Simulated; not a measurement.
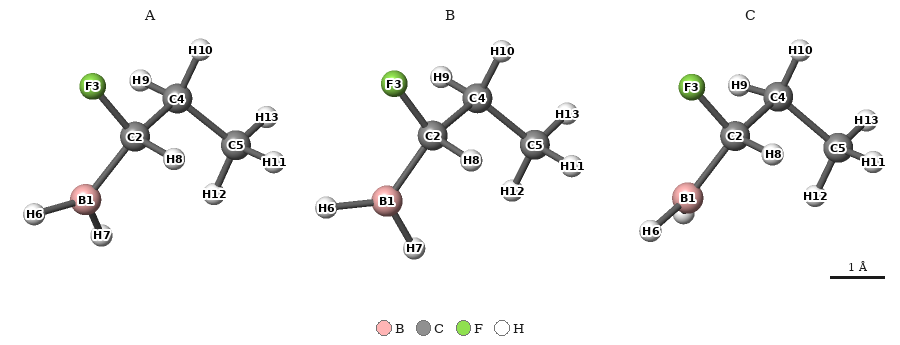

3 geometries from one relaxation of C₃H₈BF (coarse preliminary run), in shuffled order. Style: ball-and-stick. Shown at a tilt.

The start comes from a force field.

All numbers below come from RKS PBE-D4/def2-SVP. Set-up: force threshold 0.03 eV/Å; at most 200 steps.

> Order the frames from highest to lowest energy.

C, A, B. They are steps 0, 4, 13, at +11.3 kcal/mol, +1.79 kcal/mol relative to the last. The atom that moves furthest after the best rigid fit is H7 (1.04 Å). Largest moves by element: H 1.04 Å, C 0.12 Å, F 0.12 Å, B 0.06 Å. Some distances before and after: C4–H10 1.042 → 1.111 Å, C4–C5 1.578 → 1.528 Å, C2–F3 1.358 → 1.402 Å, B1–H6 1.175 → 1.215 Å. Bond angles that change, for instance: B1–C2–H8 110.0° → 101.2°, B1–C2–F3 107.1° → 113.4°, H9–C4–H10 112.0° → 105.9°. Among other motions, groups turn about B1–C2 by about 50°. The energy falls by 11.3 kcal/mol in 12 accepted moves (13 points after the start). Largest force component: 4.2 eV/Å at the start, 0.027 eV/Å at the end. The line search rejected the trial step at point 10 of the run, counted from 0. The forces were under the threshold at step 9 (counted from 0), but the run went on from there.

Cost: the run behind this (13 atoms in its input) took 17 s (wall time) on 4 threads of Arm Neoverse V1. Launch command: `dft run in.yaml --threads 4 --pin off --events-out ev --progress --plain --max-ram 10444MiB`. The host was shared, so the time is rough. The program was a development build.
